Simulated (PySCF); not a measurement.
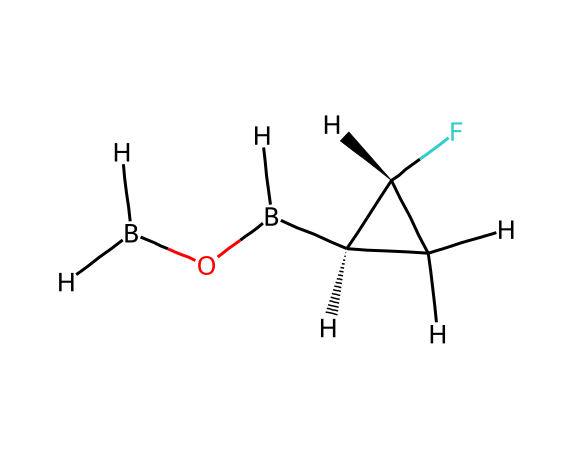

The computed structure is the end point of a GFN2-xTB optimisation. No frequency run is at hand to confirm it as a minimum. Level of theory: CAM-B3LYP/def2-SVPD, gas phase (PySCF 2.14.0). Excitations: vertical, linear response.

Give the brightest of the 8 lowest singlets at this level.

Answer. 7.18 eV.

Give the dipole moment at this level.

Answer. 1.39 D.

Estimate the LUMO energy (Kohn–Sham orbital).

Answer. 0.17 eV.

What is the HOMO energy (Kohn–Sham orbital)?

Answer. −9.54 eV.

The geometry is semi-empirical. Around B such bond lengths and angles can be off by a tenth of an ångström or more and by several degrees, and values that hang on the shape move with them.

The TDDFT CAM-B3LYP/def2-SVPD run behind this (14 atoms in its input) took 56 s (wall time) on one thread of Arm Neoverse N1, with a peak memory of 0.9 GiB. The host was shared with other jobs.
